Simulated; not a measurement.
# Hf₂CO₂ MXene bilayer: electron bands in an electric field

Hf₂CO₂ MXene bilayer; a = 3.297 Å in the plane. Computed with PBE (a plane-wave cutoff of 420 eV and 18 × 18 × 1 k-points). The field stands at right angles to the layer. Each panel has its zero at its own valence-band top.

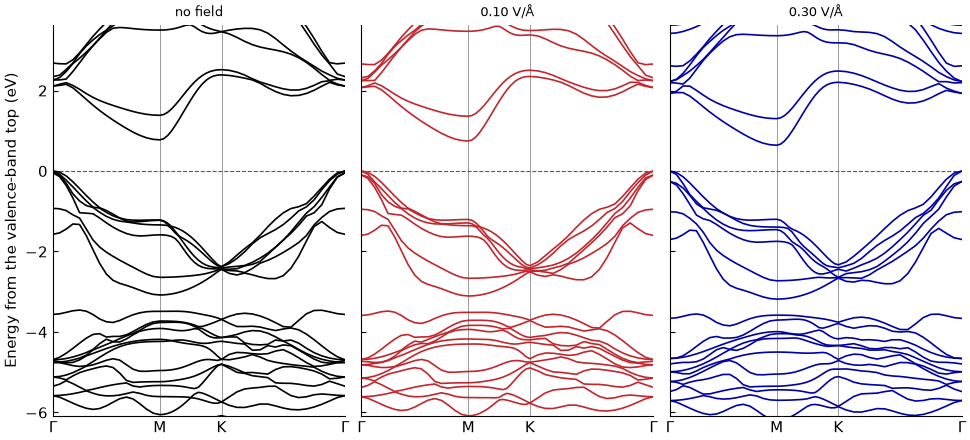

| field | gap on the path (eV) | smallest vertical gap (eV) | valence top | conduction bottom |
| --- | --- | --- | --- | --- |
| no field | 0.77 | 1.99 | Γ | M |
| 0.10 V/Å | 0.75 | 1.95 | Γ | M |
| 0.30 V/Å | 0.64 | 1.84 | Γ | M |

The gap on this path is largest with no field, 0.77 eV, and smallest with 0.30 V/Å, 0.64 eV. Spin–orbit coupling is left out.

Run times and hardware (PBE-D3(BJ), Hf2CO2, 10 atoms, k-mesh 18×18×1, cutoff 420 eV), all on 4 threads of Intel Xeon at 2.50GHz (Skylake/Cascade Lake), shared host:

| run | runs | wall time |
| --- | --- | --- |
| SCF, bands and DOS | 1 | 89 s |
| SCF and bands | 2 | 88 s to 1.9 min each |
